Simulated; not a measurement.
**CH₇FOSi₂ (SMILES OC(F)([SiH3])[SiH3]): density, localisation and related maps**

```yaml
atoms:
  - { symbol: O, position_ang: [0.4841, 1.5294, 0.6847] }
  - { symbol: C, position_ang: [0.3628, 0.1743, 0.4121] }
  - { symbol: F, position_ang: [1.1201, -0.5561, 1.3601] }
  - { symbol: Si, position_ang: [-1.4406, -0.4427, 0.5926] }
  - { symbol: Si, position_ang: [1.1700, -0.1338, -1.2957] }
  - { symbol: H, position_ang: [-0.0095, 1.7481, 1.4844] }
  - { symbol: H, position_ang: [-2.2570, 0.1077, -0.5191] }
  - { symbol: H, position_ang: [-1.5003, -1.9240, 0.5875] }
  - { symbol: H, position_ang: [-1.9379, 0.0993, 1.8885] }
  - { symbol: H, position_ang: [2.5796, 0.3238, -1.2529] }
  - { symbol: H, position_ang: [1.1007, -1.5896, -1.5795] }
  - { symbol: H, position_ang: [0.4049, 0.6087, -2.3286] }
```

Geometry: PBE0-D4/def2-TZVP.

Theory: RKS PBE0-D4/def2-TZVPP.

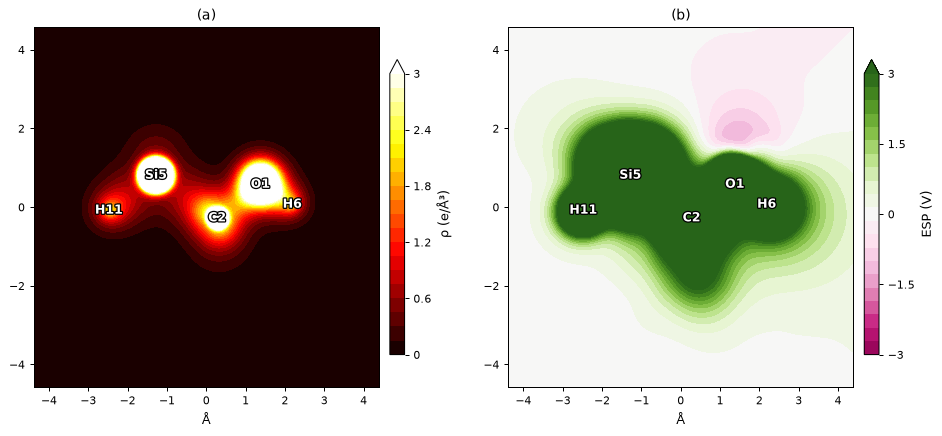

Figure 1. (a) electron density; (b) electrostatic potential on the plane of atoms O1, C2 and Si5.

Q: What does the map show?

A: Atoms in the plane: O, C, Si and H.
C–O (1.39 Å): ρ is about 2.2 e/Å³ halfway, with its minimum of 1.9 e/Å³ about 0.5 Å from C.
C–Si (1.91 Å): ρ is about 0.95 e/Å³ halfway.
O–H (0.96 Å): ρ at the midpoint is about 3.8 e/Å³.
Si–H (1.48 Å): ρ is about 0.8 e/Å³ halfway.
In this plane, outside the dense part of the molecule, the potential is most negative (−1.3 V) near O1.

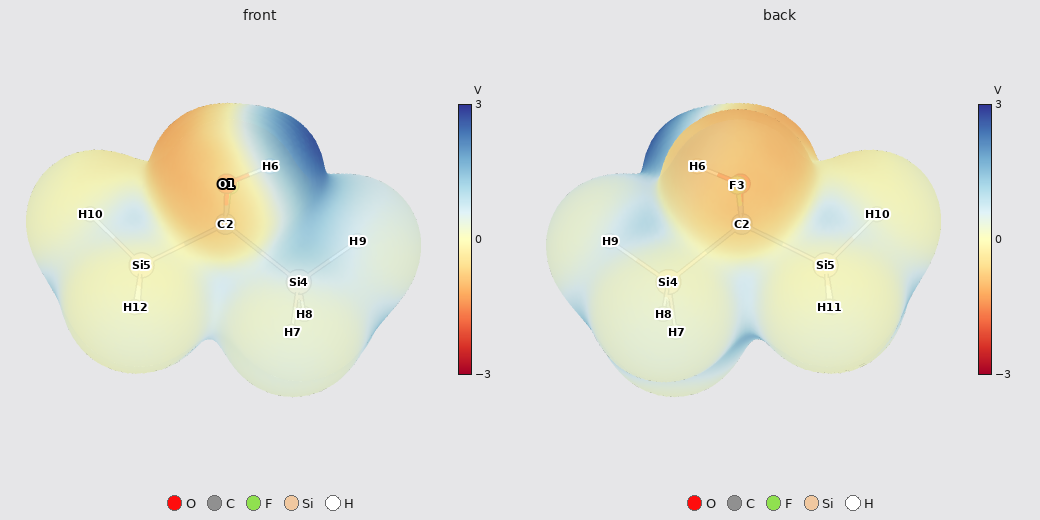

Figure 2. The electrostatic potential painted on the density surface at 0.002 e/bohr³, seen from the front and from behind; the colour scale runs from red (negative) to blue (positive).

Q: Which sites attract a positive test charge, and which a negative one?

A: A positive charge is drawn to the negative regions and a negative charge to the positive ones. The most negative region (about −1.1 V) lies over O1, the most positive (about +2.6 V) over H6. O1 is a likely acceptor of a hydrogen bond.

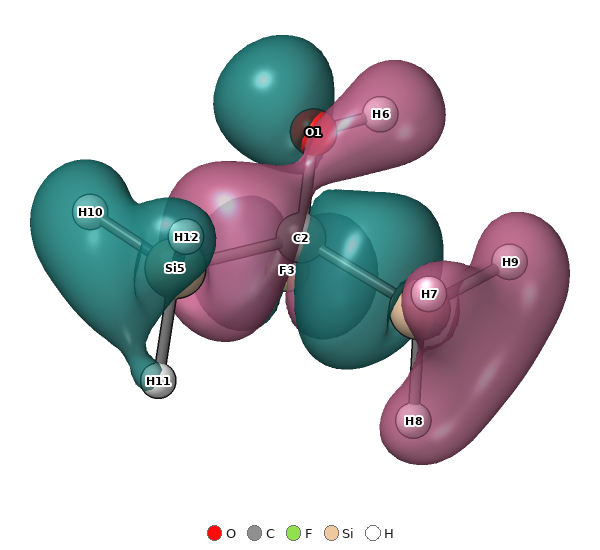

Figure 3. The HOMO at ±0.06 Å⁻³ᐟ² (teal and pink are the two phases), seen at a tilt.

Q: What is the character of this orbital?

A: Its weight (Hirshfeld) is mainly on C2 (about 30 %), Si4 (about 15 %), O1 (about 15 %), F3 (about 15 %) and Si5 (about 15 %). Its energy is −7.80 eV.

Time and hardware: the PBE0-D4/def2-TZVPP single point behind this (12 atoms in its input) took 3.7 s (wall time) on 4 threads of Arm Neoverse V1. Launch command: `dft run in.yaml --threads 4 --pin off --events-out ev --progress --plain --max-ram 10444MiB`. The host was shared, so the time is rough. The program was a development build.
